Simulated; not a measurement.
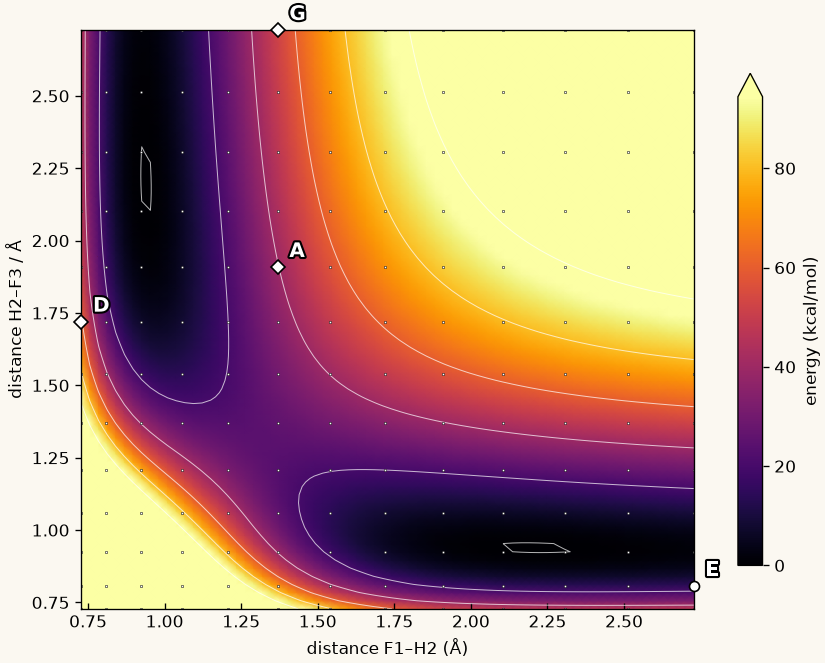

The system F⁻ + HF. The first coordinate is: distance F1–H2; the second: distance H2–F3. Nothing is relaxed (the angle F1–H2–F3 is fixed at 100 degrees). The scan uses a 13 × 13 grid; 91 points were computed and 78 follow by symmetry. Energies are in kcal/mol, from the lowest grid point. The restricted reference is unstable at some or all points, so the energies there are unreliable. The calculation used RHF-CCSD(T), frozen core/def2-TZVPD.

The picture shows a smooth colour map with a few white contour lines, dots at the grid points, one colour for all values above the top of the scale, lettered points. Between grid points the surface is interpolated.

Is D the lowest point of the computed grid?

No. D lies 62 kcal/mol above the lowest grid point, which is at distance F1–H2 = 0.923 Å, distance H2–F3 = 2.306 Å.

Rank the lettered points by energy, lowest first.

E (15 kcal/mol), A (40 kcal/mol), G (52 kcal/mol), D (62 kcal/mol).

Time and hardware: the CCSD(T)/def2-TZVPD run behind this (3 atoms in its input) needed 25 min on one thread of Arm Neoverse V2. Command: `dft run input.yaml --threads 1 --pin off --max-ram 2560MiB --backend cpu --events-out ev --progress --plain --runs-dir out`. The host was shared, so the time is rough. The program was a development build.
